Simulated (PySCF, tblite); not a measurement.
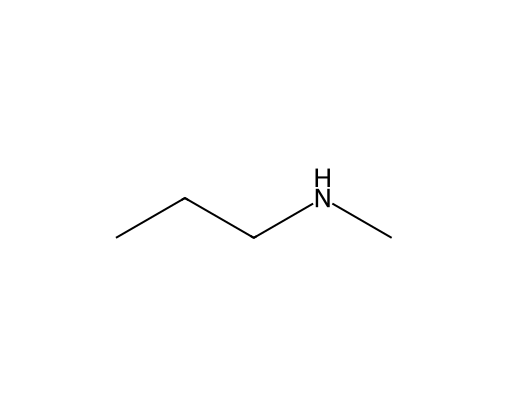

> Write the SMILES.

CCCNC

> Give the formula, hydrogens included.

C4H11N.

More results for the same structure follow; atom numbers are the same in all pictures, views and colours differ. The geometry was computed by an optimisation with GFN2-xTB. A GFN2-xTB frequency run at this geometry shows a minimum.

**Shape**

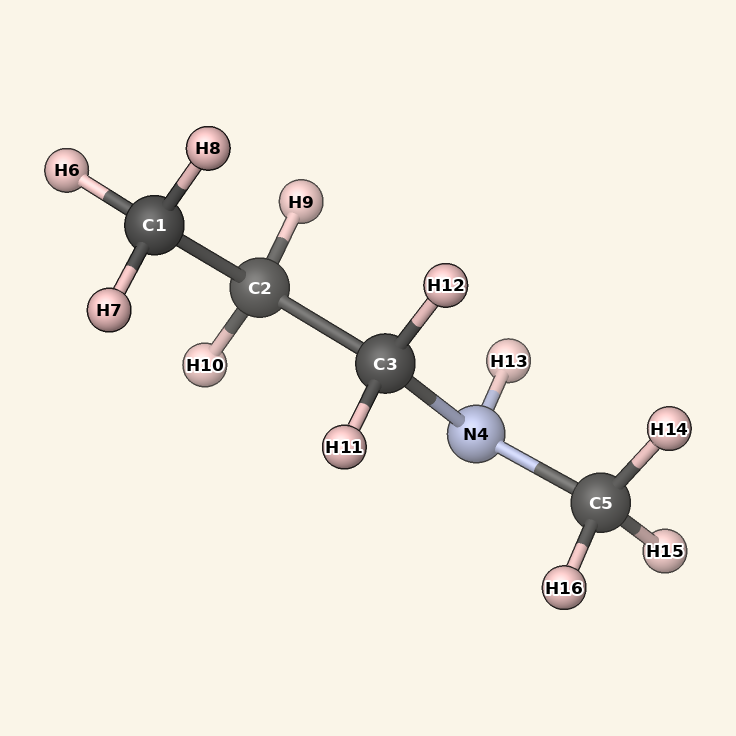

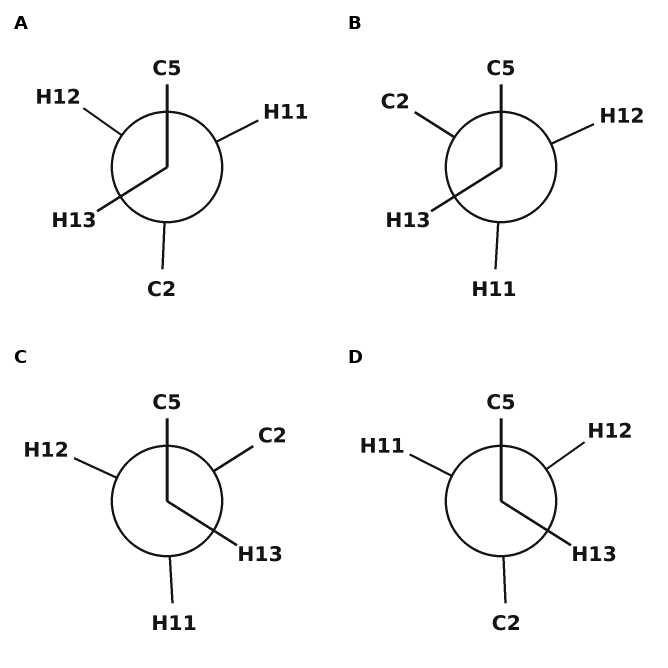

Distant atoms are faded towards the background colour. Bonds that would overlap in a projection are set slightly apart. A GFN2-xTB frequency run at this geometry shows a minimum.

> Which Newman projection shows the view along N4–C3, with N4 in front?

D. The torsion angle C5–N4–C3–C2 is 178°, antiperiplanar (anti).

**Bond orders**

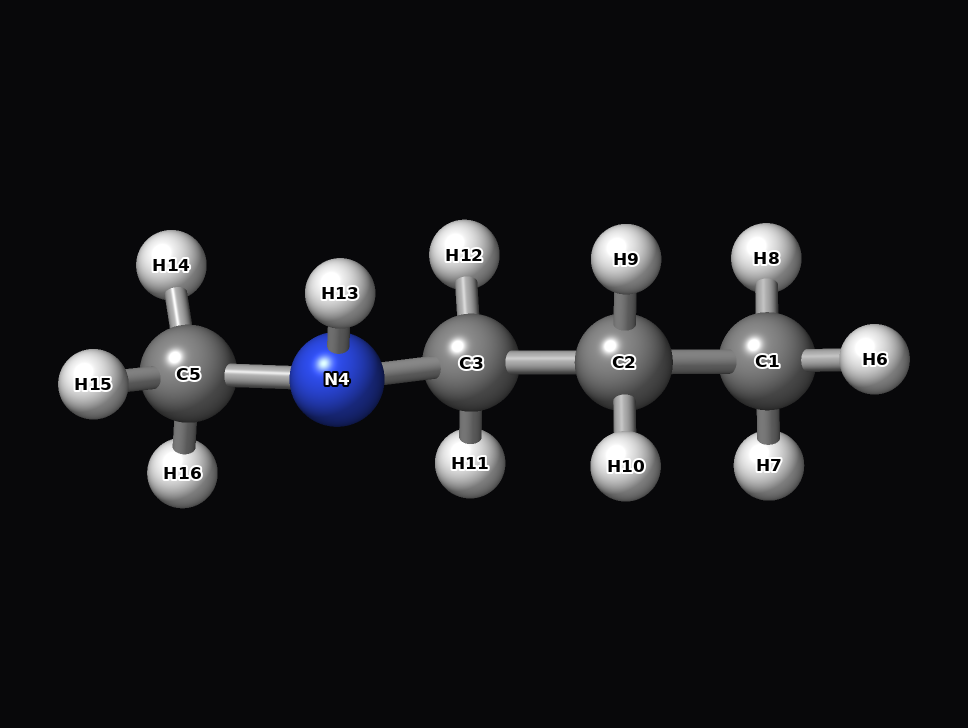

The thickness of each stick grows with its Mayer bond order. A GFN2-xTB frequency run at this geometry shows a minimum. Level of theory: PBE0/pcSseg-1 (PySCF 2.14.0).

List the Mayer bond orders of C1–C2, C2–C3, C3–N4, N4–C5 (bonds between heavy atoms, one of each equivalent set).

| bond | Mayer order | length (Å) |
| --- | --- | --- |
| C1–C2 | 1.06 | 1.523 |
| C2–C3 | 1.03 | 1.525 |
| C3–N4 | 0.98 | 1.451 |
| N4–C5 | 1.00 | 1.447 |

**Quadrupole coupling**

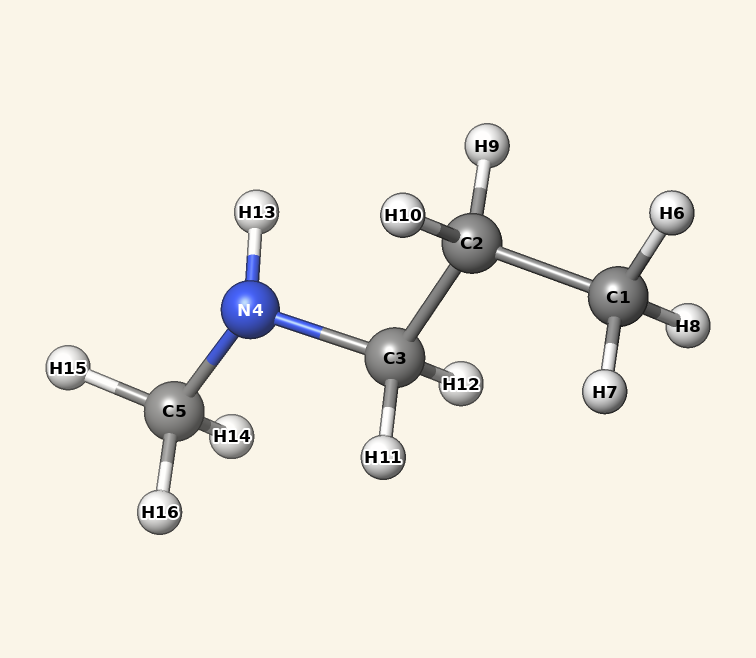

A GFN2-xTB frequency run at this geometry shows a minimum. Electric field gradients from the ground-state density, PBE0/pcSseg-1 (PySCF 2.14.0), non-relativistic apart from any core potentials.

Give the largest field-gradient component, the quadrupole coupling constant and the asymmetry for 14N at N4 (Q = 20.44 mb), 2H at H6 (Q = 2.86 mb), 2H at H7 (Q = 2.86 mb).

```csv
atom,V_zz (a.u.),e²qQ/h (MHz),η
N4,−1.242,−5.97,0.08
H6,0.317,0.213,0.01
H7,0.315,0.212,0.02
```

**NMR shielding**

The questions are on isotropic NMR shieldings of the H atoms. A GFN2-xTB frequency run at this geometry shows a minimum. Method: GIAO PBE0/pcSseg-1 NMR shielding, non-relativistic, gas phase (PySCF 2.14.0).

Give the isotropic NMR shieldings of the H atoms atom by atom.

| atom | σ (ppm) |
| --- | --- |
| H6 | 30.50 |
| H7 | 30.81 |
| H8 | 30.77 |
| H9 | 30.44 |
| H10 | 29.98 |
| H11 | 29.35 |
| H12 | 29.13 |
| H13 | 32.06 |
| H14 | 29.18 |
| H15 | 28.82 |
| H16 | 29.26 |

**Electronic properties**

A GFN2-xTB frequency run at this geometry shows a minimum. Level of theory: PBE0/pcSseg-1, gas phase (PySCF 2.14.0).

Predict the main results.

- dipole moment: 0.96 D
- HOMO energy (Kohn–Sham orbital): −6.28 eV
- LUMO energy (Kohn–Sham orbital): 1.57 eV
- HOMO–LUMO gap: 7.84 eV

One of the runs behind this, the PBE0/pcSseg-1 NMR shielding run (16 atoms in its input), needed 12 s of wall time on one thread (processor not recorded).
